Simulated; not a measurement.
# Cu wire along [111], 13 atoms a period: bands along the axis

What gap, if any, does the Cu wire along [111], 13 atoms a period have, and how many channels would it open?

Method: DFT PBE, plane waves, PAW; relaxation of a wire's period; PAW set soft_1, in the first sound run; inputs show where later runs differ.

### Step 1. Set-up

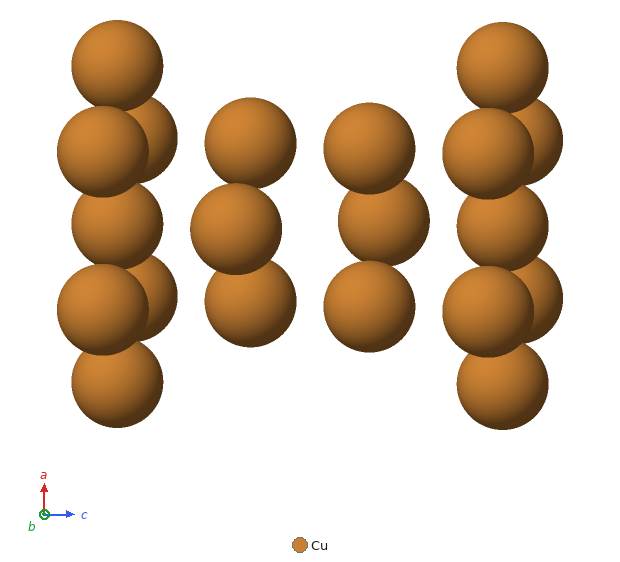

Start, viewed from the side, with the c axis across the page; copper orange. Some periodic images of atoms are drawn too.

The cell holds 13 atoms: 13 Cu. Cell: a = 11.934 Å, b = 11.246 Å, c = 6.287 Å, α = 90.0°, β = 90.0°, γ = 90.0°. Vacuum lies along a and b. The structure's axis is c.

### Step 2. Relaxing the period

Band widths follow the bond lengths, so the wire is relaxed first. The atoms and the third cell vector are free; the box across stays fixed as vacuum. A Fermi-Dirac smearing is set since the result may be a metal. The pressure printed is a third of the stress's trace over the whole box, vacuum included; only the stress along the axis is relaxed.

File input.yaml:

```yaml
crystal:
  lattice:
    - [11.934, 0.0, 0.0]
    - [0.0, 11.246, 0.0]
    - [0.0, 0.0, 6.2873444315]
  atoms:
    - { symbol: Cu, position: [0.284900285, 0.49999217, 0.0] }
    - { symbol: Cu, position: [0.392441663, 0.697654622, 0.0] }
    - { symbol: Cu, position: [0.499983041, 0.49999217, 0.0] }
    - { symbol: Cu, position: [0.60752442, 0.697654622, 0.0] }
    - { symbol: Cu, position: [0.392441663, 0.434104686, 0.333333333] }
    - { symbol: Cu, position: [0.499983041, 0.631767138, 0.333333333] }
    - { symbol: Cu, position: [0.60752442, 0.434104686, 0.333333333] }
    - { symbol: Cu, position: [0.392441663, 0.565879654, 0.666666667] }
    - { symbol: Cu, position: [0.499983041, 0.368217201, 0.666666667] }
    - { symbol: Cu, position: [0.60752442, 0.565879654, 0.666666667] }
    - { symbol: Cu, position: [0.392441663, 0.302329717, 0.0] }
    - { symbol: Cu, position: [0.60752442, 0.302329717, 0.0] }
    - { symbol: Cu, position: [0.715065798, 0.49999217, 0.0] }
kpoints:
  mp_grid: { grid: [1, 1, 13] }
scf:
  occupations: { method: fermi_dirac, width: 0.05 }
hamiltonian:
  xc: pbe
  pseudopotentials: { kind: paw, paw: { folder: soft_1 } }
relax:
  cell: { fix: [a, b, alpha, beta, gamma] }
  max_steps: 45
  f_tol: 0.03
```

The run is started by

```
$ dft run input.yaml --threads 4 --pin off --max-ram 16384MiB --backend cpu --events-out ev --progress --plain --runs-dir out
```

Numbers of over 12 decimals in the logs are rounded to 6 here.

Output:

```text
Engine: dft, x86_64-unknown-linux-gnu
Pseudopotentials: kind: paw
Pseudopotential: Cu, paw, valence charge 19, recommended cutoff 420 eV (normal), soft_1/Cu.paw
Functional definition: PBE
  parameter kappa = 0.804
  parameter beta = 0.066725
  exchange = pbe_x(kappa = kappa, mu = beta*pi^2/3)
  correlation = pbe_c(beta = beta)
Crystal: 13 atoms, lattice volume = 843.823 Å³
Basis set: ecut = 420 eV, 16531 PW (Γ), exchange–correlation on 160×160×90 points (8 copies of the dense FFT grid, shifted against one another)
Bands: 149, of which v1, the nominal top of the filled ones, is band 124 counted from 1 (123 counted from 0)
Symmetry: 4 space group operations
Space group: P2/m (ITA 10), of the structure as read, at distance tolerance 9.4e-5 Å
k-points: 7 of 13
Non-local potential: Cu, projectors of the file, l = 0: 3, l = 1: 2, l = 2: 3, l = 3: 1
PAW form: soft (Blöchl's): semilocal exchange-correlation on the pseudo side does not see the compensation charge
PAW one-centre angular grid: Cu, 590 points (default); XC on 64 Gauss nodes
Initial density: superposition of atomic densities (neutral atoms: chi_scale 0, normalization atom)
Initial wavefunctions: pseudopotential atomic-orbital guess
Functional: x = pbe(κ = 0.804, μ = 0.219515), c = pbe(β = 0.066725)
SCF iter   1: F=—  HF=-86120.604366 eV  |F-HF|=—  |Δ(HF+E_count)|=         —  Δρ=8.03e-2  dr2=3.63e1  ethr=3.10e-3  ⟨swp⟩=8.1  Hψ=4471  notcnv=0  defer=30
preconditioner: auto → LDOS  [metal: Δε(μ)=0.036 eV  Ē_g=5.375 eV  σ=0.050 eV  W_gap=0.18  n_scr=158 (ndim 8)  ℏωp=15.3 eV  f_vac=0.688  D(μ)=13.98/eV (n_scr^D=74)  β→1.0]
SCF iter   2: F=—  HF=-86147.911545 eV  |F-HF|=—  |Δ(HF+E_count)|=    2.73e1  Δρ=1.47e-1  dr2=1.10e2  ethr=3.10e-3  ⟨swp⟩=4.0  Hψ=2756  notcnv=0  defer=111  recentre
SCF iter   3: F=—  HF=-86114.580468 eV  |F-HF|=—  |Δ(HF+E_count)|=    3.33e1  Δρ=3.13e-2  dr2=5.74e0  ethr=3.10e-3  ⟨swp⟩=4.0  Hψ=2768  notcnv=0  defer=105
SCF iter   4: F=—  HF=-86113.844673 eV  |F-HF|=—  |Δ(HF+E_count)|=   7.36e-1  Δρ=1.31e-2  dr2=1.36e0  ethr=2.32e-3  ⟨swp⟩=2.1  Hψ=1745  notcnv=0  defer=103
SCF iter   5: F=—  HF=-86113.968841 eV  |F-HF|=—  |Δ(HF+E_count)|=   1.24e-1  Δρ=1.63e-2  dr2=1.59e0  ethr=5.50e-4  ⟨swp⟩=2.0  Hψ=1741  notcnv=0  defer=103
SCF iter   6: F=—  HF=-86113.797004 eV  |F-HF|=—  |Δ(HF+E_count)|=   1.72e-1  Δρ=6.65e-3  dr2=3.01e-1  ethr=5.50e-4  ⟨swp⟩=2.0  Hψ=1404  notcnv=0  defer=103
SCF iter   7: F=—  HF=-86113.808938 eV  |F-HF|=—  |Δ(HF+E_count)|=   1.19e-2  Δρ=4.20e-3  dr2=1.19e-1  ethr=1.22e-4  ⟨swp⟩=2.0  Hψ=1267  notcnv=0  defer=103
SCF iter   8: F=—  HF=-86113.831692 eV  |F-HF|=—  |Δ(HF+E_count)|=   2.28e-2  Δρ=3.71e-3  dr2=8.66e-2  ethr=4.82e-5  ⟨swp⟩=2.0  Hψ=1488  notcnv=0  defer=103
SCF iter   9: F=—  HF=-86113.835232 eV  |F-HF|=—  |Δ(HF+E_count)|=   3.54e-3  Δρ=1.57e-3  dr2=1.49e-2  ethr=3.51e-5  ⟨swp⟩=2.0  Hψ=1477  notcnv=0  defer=103
SCF iter  10: F=—  HF=-86113.833398 eV  |F-HF|=—  |Δ(HF+E_count)|=   1.83e-3  Δρ=7.72e-4  dr2=3.95e-3  ethr=6.03e-6  ⟨swp⟩=2.0  Hψ=1504  notcnv=0  defer=103
SCF iter  11: F=—  HF=-86113.834719 eV  |F-HF|=—  |Δ(HF+E_count)|=   1.32e-3  Δρ=2.40e-4  dr2=5.63e-4  ethr=1.60e-6  ⟨swp⟩=2.0  Hψ=1426  notcnv=0  defer=103
SCF iter  12: F=—  HF=-86113.834926 eV  |F-HF|=—  |Δ(HF+E_count)|=   2.08e-4  Δρ=1.29e-4  dr2=1.35e-4  ethr=2.28e-7  ⟨swp⟩=2.0  Hψ=1430  notcnv=0  defer=103
SCF iter  13: F=—  HF=-86113.834982 eV  |F-HF|=—  |Δ(HF+E_count)|=   5.58e-5  Δρ=1.05e-4  dr2=6.16e-5  ethr=5.47e-8  ⟨swp⟩=2.0  Hψ=1655  notcnv=0  defer=103
SCF iter  14: F=—  HF=-86113.834848 eV  |F-HF|=—  |Δ(HF+E_count)|=   1.34e-4  Δρ=5.70e-5  dr2=1.65e-5  ethr=2.50e-8  ⟨swp⟩=2.0  Hψ=1436  notcnv=0  defer=103
SCF iter  15: F=—  HF=-86113.834856 eV  |F-HF|=—  |Δ(HF+E_count)|=   7.98e-6  Δρ=2.37e-5  dr2=4.41e-6  ethr=6.68e-9  ⟨swp⟩=2.0  Hψ=1423  notcnv=0  defer=103
SCF iter  16: F=—  HF=-86113.834858 eV  |F-HF|=—  |Δ(HF+E_count)|=   2.08e-6  Δρ=7.97e-6  dr2=7.63e-7  ethr=1.78e-9  ⟨swp⟩=2.0  Hψ=1406  notcnv=0  defer=103
SCF iter  17: F=—  HF=-86113.834859 eV  |F-HF|=—  |Δ(HF+E_count)|=   8.04e-7  Δρ=9.01e-6  dr2=5.14e-7  ethr=3.09e-10  ⟨swp⟩=2.0  Hψ=1451  notcnv=0  defer=103
SCF iter  18: F=—  HF=-86113.834859 eV  |F-HF|=—  |Δ(HF+E_count)|=   8.66e-9  Δρ=6.41e-6  dr2=2.33e-7  ethr=2.08e-10  ⟨swp⟩=2.0  Hψ=1429  notcnv=0  defer=103
SCF iter  19: F=-86113.834859 eV  HF=-86113.834859 eV  |F-HF|=6.01e-9  |Δ(HF+E_count)|=   4.63e-9  Δρ=2.09e-6  dr2=3.41e-8  ethr=4.05e-11  ⟨swp⟩=3.0  Hψ=3457  notcnv=0
SCF 1 converged in 19 iterations: F = -86113.834859 eV  dr2 = 3.41e-8
  greatest PAW one-centre occupation: 1.000 electrons in one spin orbital (limit 2), on the Cu atom at site 11 (counted from 0), in its partial waves of l = 0
relax step   1: F+E_penalty+E_count = -86113.83485917 eV  Δ(F+E_penalty+E_count) = +0.000e0 eV  max|allowed force component| = 8.469e-1 eV/Å  Δτ_max = 0.0000 Å  P = -1.704 GPa  Ω = 843.823 Å³  fix = [a, b, alpha, beta, gamma]  reactions: a -1.453, b -1.420 GPa; alpha +0.001 GPa/rad  (19 SCF iters, dr2 threshold 1.00e-7 eV, accepted)
Crystal: 13 atoms, lattice volume = 824.491 Å³
Basis set: ecut = 420 eV, 16159 PW (Γ), exchange–correlation on 160×160×90 points (8 copies of the dense FFT grid, shifted against one another)
Initial density: handed on by an earlier stage of this run
Initial wavefunctions: those handed on with the density
iter 1 solved again at ethr=1.01e-4 eV; its pass at ethr=3.10e-3 eV (dr2=2.49e-1 eV) is discarded
SCF iter   1: F=—  HF=-86114.369479 eV  |F-HF|=—  |Δ(HF+E_count)|=         —  Δρ=7.01e-3  dr2=2.58e-1  ethr=1.01e-4  ⟨swp⟩=3.3  Hψ=4930  notcnv=0
preconditioner: auto → LDOS  [metal: Δε(μ)=0.058 eV  Ē_g=5.991 eV  σ=0.050 eV  W_gap=0.27  n_scr=158 (ndim 8)  ℏωp=15.5 eV  f_vac=0.697  D(μ)=8.88/eV (n_scr^D=38)  β→1.0]
SCF iter   2: F=—  HF=-86114.695310 eV  |F-HF|=—  |Δ(HF+E_count)|=   3.26e-1  Δρ=1.93e-2  dr2=1.69e0  ethr=1.01e-4  ⟨swp⟩=3.1  Hψ=2173  notcnv=0  recentre
SCF iter   3: F=—  HF=-86114.326785 eV  |F-HF|=—  |Δ(HF+E_count)|=   3.69e-1  Δρ=2.45e-3  dr2=3.35e-2  ethr=1.01e-4  ⟨swp⟩=2.0  Hψ=2095  notcnv=0  defer=103
SCF iter   4: F=—  HF=-86114.320292 eV  |F-HF|=—  |Δ(HF+E_count)|=   6.49e-3  Δρ=4.87e-4  dr2=1.55e-3  ethr=1.35e-5  ⟨swp⟩=2.0  Hψ=1434  notcnv=0  defer=103
SCF iter   5: F=—  HF=-86114.320772 eV  |F-HF|=—  |Δ(HF+E_count)|=   4.80e-4  Δρ=6.62e-4  dr2=2.18e-3  ethr=6.29e-7  ⟨swp⟩=2.0  Hψ=1521  notcnv=0  defer=103
SCF iter   6: F=—  HF=-86114.320484 eV  |F-HF|=—  |Δ(HF+E_count)|=   2.88e-4  Δρ=1.42e-4  dr2=1.17e-4  ethr=6.29e-7  ⟨swp⟩=2.0  Hψ=1427  notcnv=0  defer=103
[...]
relax step   4: F+E_penalty+E_count = -86114.49892356 eV  Δ(F+E_penalty+E_count) = -1.948e-2 eV  max|allowed force component| = 2.227e-2 eV/Å  Δτ_max = 0.0451 Å  P = -0.024 GPa  Ω = 793.574 Å³  energy of the carried Pulay correction = +9.063e-3 eV  fix = [a, b, alpha, beta, gamma]  reactions: a -0.028, b -0.031 GPa; alpha -0.005 GPa/rad  (10 SCF iters, dr2 threshold 7.03e-7 eV, accepted)
Basis set: ecut = 420 eV, 15461 PW (Γ), exchange–correlation on 160×160×80 points (8 copies of the dense FFT grid, shifted against one another)
Initial wavefunctions: pseudopotential atomic-orbital guess (no wavefunctions were taken with the density)
iter 1 solved again at ethr=4.40e-6 eV; its pass at ethr=3.10e-3 eV (dr2=1.09e-2 eV) is discarded
SCF iter   1: F=—  HF=-86114.488943 eV  |F-HF|=—  |Δ(HF+E_count)|=         —  Δρ=1.16e-4  dr2=2.70e-5  ethr=4.40e-6  ⟨swp⟩=4.0  Hψ=7238  notcnv=0
eigensolver tolerance schedule: the retry pair's looser diagonalisation over-reported the residual by 401.64 of it (diagonalisation noise at 1.33 of the residual, at the tolerance the schedule requests for it); recorded, not acted on — ethr = c·dr2/N_el stays at c = 1.0e-1
preconditioner: auto → LDOS  [metal: Δε(μ)=0.034 eV  Ē_g=6.242 eV  σ=0.050 eV  W_gap=0.17  n_scr=144 (ndim 8)  ℏωp=15.8 eV  f_vac=0.697  D(μ)=8.36/eV (n_scr^D=38)  β→1.0]
SCF iter   2: F=—  HF=-86114.489204 eV  |F-HF|=—  |Δ(HF+E_count)|=   2.62e-4  Δρ=4.92e-4  dr2=1.14e-3  ethr=1.09e-8  ⟨swp⟩=3.0  Hψ=2411  notcnv=0
SCF iter   3: F=—  HF=-86114.489425 eV  |F-HF|=—  |Δ(HF+E_count)|=   2.20e-4  Δρ=7.07e-4  dr2=2.19e-3  ethr=1.09e-8  ⟨swp⟩=3.0  Hψ=2571  notcnv=0
SCF iter   4: F=—  HF=-86114.488947 eV  |F-HF|=—  |Δ(HF+E_count)|=   4.78e-4  Δρ=9.49e-5  dr2=4.55e-5  ethr=1.09e-8  ⟨swp⟩=3.0  Hψ=2380  notcnv=0
SCF iter   5: F=—  HF=-86114.488973 eV  |F-HF|=—  |Δ(HF+E_count)|=   2.64e-5  Δρ=8.92e-5  dr2=4.23e-5  ethr=1.09e-8  ⟨swp⟩=2.0  Hψ=1889  notcnv=0
SCF iter   6: F=—  HF=-86114.488965 eV  |F-HF|=—  |Δ(HF+E_count)|=   8.17e-6  Δρ=2.50e-5  dr2=4.25e-6  ethr=1.09e-8  ⟨swp⟩=2.0  Hψ=1515  notcnv=0
SCF iter   7: F=—  HF=-86114.488709 eV  |F-HF|=—  |Δ(HF+E_count)|=   2.56e-4  Δρ=9.25e-6  dr2=5.61e-7  ethr=1.72e-9  ⟨swp⟩=2.0  Hψ=1207  notcnv=0
SCF iter   8: F=—  HF=-86114.488710 eV  |F-HF|=—  |Δ(HF+E_count)|=   9.99e-7  Δρ=1.06e-5  dr2=5.63e-7  ethr=2.27e-10  ⟨swp⟩=2.0  Hψ=1549  notcnv=0
SCF iter   9: F=—  HF=-86114.488710 eV  |F-HF|=—  |Δ(HF+E_count)|=   2.57e-8  Δρ=1.44e-6  dr2=1.49e-8  ethr=2.27e-10  ⟨swp⟩=2.0  Hψ=1454  notcnv=0
SCF iter  10: F=—  HF=-86114.488710 eV  |F-HF|=—  |Δ(HF+E_count)|=   8.66e-9  Δρ=9.53e-7  dr2=6.21e-9  ethr=6.05e-12  ⟨swp⟩=2.0  Hψ=1553  notcnv=0
SCF iter  11: F=—  HF=-86114.488710 eV  |F-HF|=—  |Δ(HF+E_count)|=   2.17e-9  Δρ=9.72e-7  dr2=5.09e-9  ethr=2.51e-12  ⟨swp⟩=2.0  Hψ=1733  notcnv=0
SCF iter  12: F=—  HF=-86114.488710 eV  |F-HF|=—  |Δ(HF+E_count)|=   1.21e-9  Δρ=2.03e-7  dr2=3.42e-10  ethr=2.06e-12  ⟨swp⟩=2.0  Hψ=1472  notcnv=0
SCF iter  13: F=—  HF=-86114.488710 eV  |F-HF|=—  |Δ(HF+E_count)|=  4.66e-10  Δρ=1.80e-7  dr2=1.83e-10  ethr=1.00e-12  ⟨swp⟩=4.1  Hψ=3315  notcnv=0
SCF iter  14: F=-86114.488710 eV  HF=-86114.488710 eV  |F-HF|=5.82e-11  |Δ(HF+E_count)|=  1.75e-10  Δρ=7.24e-8  dr2=3.84e-11  ethr=1.00e-12  ⟨swp⟩=4.0  Hψ=3277  notcnv=0
SCF 5 converged in 14 iterations: F = -86114.488710 eV  dr2 = 3.84e-11
relax step   5: F+E_penalty+E_count = -86114.48871018 eV  Δ(F+E_penalty+E_count) = +1.021e-2 eV  max|allowed force component| = 2.228e-2 eV/Å  Δτ_max = 0.0000 Å  P = -0.021 GPa  Ω = 793.574 Å³  fix = [a, b, alpha, beta, gamma]  reactions: a -0.024, b -0.028 GPa; alpha -0.005 GPa/rad  stress off target by 9.99e-3 GPa on what of the cell is left free  SCF on the basis re-selected at this cell (its energy is not comparable with the rows above)  (14 SCF iters)
basis re-selected at this cell: Δ(F+E_penalty+E_count) = +1.021e-2 eV, ΔP = +0.003 GPa vs the last step (what re-selecting the basis moved, of the pressure what is left beyond the Pulay correction that the steps carried, after the strain that the cell walked since its last selection, with what the two solves' SCF thresholds leave and, on support functions, any second-order correction that the steps lacked; it is no measure of the basis error at this ecutwfc). The dense FFT grid was sized anew with the basis: this SCF ran on 80×80×40 points, the steps before it on 80×80×45, so part of this shift can come from that change (see relax.cell in the input reference). [rest of the remark cut]
SCF converged after 14 iterations
Free energy (F): -86114.488710 eV
Harris-Foulkes:  -86114.488710 eV  (|F-HF|=5.82e-11)
Internal energy: -86114.418739 eV  (E = F + TS)
E sigma→0 (E₀):  -86114.453725 eV
Entropy (-TS):   -0.069971 eV (-5.382 meV/atom)
Fermi energy:    -0.332207 eV
--- Per-component energies (eV) ---
  E_band       = -8736.601961
  E_kinetic    = 3399.945188
  E_local      = -198838.783311  (includes V_loc(G=0)·N_el)
  E_nonlocal   = 11660.959078
  E_hartree    = 92976.246632
  E_xc         = -872.684464
  E_vxc        = -1124.488494  (∫ρ·V_xc dr)
  E_paw        = -23673.830019  (= ΣΔE_a)
  E_vpaw       = -9786.741707  (= ΣTr[D̂ρ^β])
  E_aug_tail   = 0.013057  (compensation charges beyond the density's cutoff)
  E_ewald      = 29233.715099
  E_smearing   = -0.069971  (= −TS)
  E_closure    = 0.000000  (closes the sum)
  Σ components = -86114.488710   (vs F -86114.488710, Δ=0.00e0)
--- Forces (eV/Å), atoms counted from 1 ---
  atom   1  Cu     0.00976948    -0.00000000    -0.00000000
  atom   2  Cu     0.02228466    -0.00693786    -0.00460087
  atom   3  Cu    -0.00000000     0.00000000     0.00000000
  atom   4  Cu    -0.02228466    -0.00693786    -0.00460087
  atom   5  Cu    -0.01908987    -0.01040644    -0.00034729
  atom   6  Cu    -0.00000000    -0.01193570     0.01685511
  atom   7  Cu     0.01908987    -0.01040644    -0.00034729
  atom   8  Cu    -0.01908987     0.01040644     0.00034729
  atom   9  Cu     0.00000000     0.01193570    -0.01685511
  atom  10  Cu     0.01908987     0.01040644     0.00034729
  atom  11  Cu     0.02228466     0.00693786     0.00460087
  atom  12  Cu    -0.02228466     0.00693786     0.00460087
  atom  13  Cu    -0.00976948     0.00000000     0.00000000
  max |Σ_I F_I| component: 3.47e-18 eV/Å
--- Stress (GPa, compression-positive) ---
       -0.024322      -0.000000       0.000000
       -0.000000      -0.028330       0.005375
        0.000000       0.005375      -0.009991
  P = ⅓ Tr σ = -0.0209 GPa (-0.209 kbar)
--- Relaxed structure (4 steps of the walk, 4 accepted, 1 SCFs on fresh bases) ---
  F+E_penalty+E_count = -86114.48871018 eV   max|allowed force component| = 2.228e-2 eV/Å   (the final SCF, on the basis selected at the relaxed cell)
  cell:  # Å, volume = 793.5743 Å³
    - [11.934, 0, 0]
    - [0, 11.246, 0]
    - [0, 0, 5.912940]
  atoms:
    - { symbol: Cu, position: [0.293503, 0.500000, 1.867332986891479e-18] }
    - { symbol: Cu, position: [0.396713, 0.690536, -0.00179468] }
    - { symbol: Cu, position: [0.499983, 0.500000, 0] }
    - { symbol: Cu, position: [0.603253, 0.690536, -0.00179468] }
    - { symbol: Cu, position: [0.392593, 0.433926, 0.338909] }
    - { symbol: Cu, position: [0.499983, 0.633959, 0.337477] }
    - { symbol: Cu, position: [0.607373, 0.433926, 0.338909] }
    - { symbol: Cu, position: [0.392593, 0.566074, 0.661091] }
    - { symbol: Cu, position: [0.499983, 0.366041, 0.662523] }
    - { symbol: Cu, position: [0.607373, 0.566074, 0.661091] }
    - { symbol: Cu, position: [0.396713, 0.309464, 0.00179468] }
    - { symbol: Cu, position: [0.603253, 0.309464, 0.00179468] }
    - { symbol: Cu, position: [0.706463, 0.500000, -1.758232377716629e-18] }
```

Elapsed: 75 s, on 4 threads of Intel Xeon Platinum 8488C (Sapphire Rapids), shared host; peak memory 2.6 GiB; 4.8 min of CPU time.

(Continued in part 2 of 2.)

[Logs are printed without paths, hosts, clocks, repeated set-up lines and the standing remarks that a program may print on its own settings, such as how far it seeks lower states.]

[Hosts, paths, dates, database ids (printed as entryN), source tags and the programs' standing remarks are cut or masked in the printed files.]
